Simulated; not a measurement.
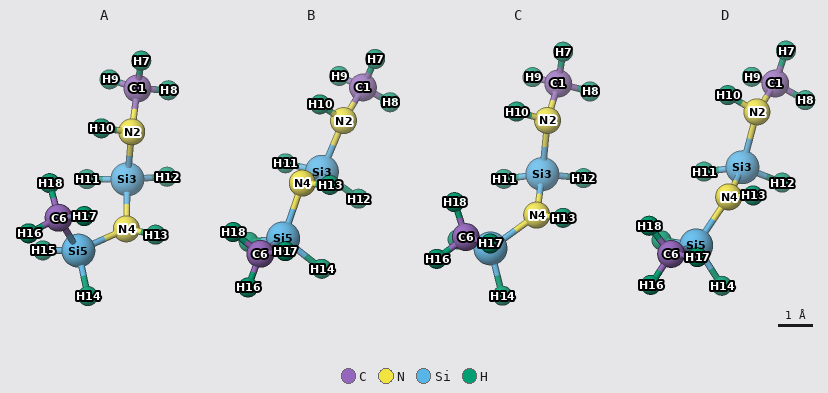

4 geometries from one relaxation of C$_{2}$H$_{12}$N$_{2}$Si$_{2}$, in shuffled order. Style: ball-and-stick. Shown from a free direction.

The run prepares the start of a later molecular dynamics calculation, from a guessed geometry.

Level of theory: RKS PBE-D4/STO-3G. Settings: no spin polarisation; force threshold 0.02 eV/Å; at most 40 steps.

Order the frames from highest to lowest energy.

Answer. B, D, C, A. They are steps 0, 8, 19, 30, at +1.412 eV, +0.070 eV, +0.030 eV relative to the last. The energy falls by 1.412 eV in 29 accepted moves (30 points after the start). The largest force component goes from 4.4 to 0.01 eV/Å. The line search rejected the trial step at point 13 of the run, counted from 0. H13 moves most after the best rigid fit: 2.04 Å. By element the largest moves are H 2.04 Å, N 1.87 Å, C 1.12 Å, Si 0.51 Å. Among the contacts that change: Si3–Si5 2.739 → 3.090 Å, C1–H9 1.025 → 1.120 Å, Si3–N4 1.651 → 1.744 Å, N2–Si3 1.716 → 1.804 Å. Bond angles that change, for instance: Si3–N4–Si5 107.1° → 124.1°, N2–Si3–N4 95.5° → 110.8°, C1–N2–Si3 124.8° → 112.6°.

Limits of the set-up: STO-3G is a minimal basis, so the numbers are rough.

Timing: the PBE-D4/STO-3G relaxation behind this (18 atoms in its input) needed 76 s of wall time on one thread of Intel Xeon Platinum 8488C (Sapphire Rapids), with a peak memory of 0.15 GiB. The command was `dft run input.yaml --threads 1 --pin off --max-ram 2048MiB --backend cpu --events-out ev --progress --plain --runs-dir out`. The host was shared with other jobs. The program was a development build.
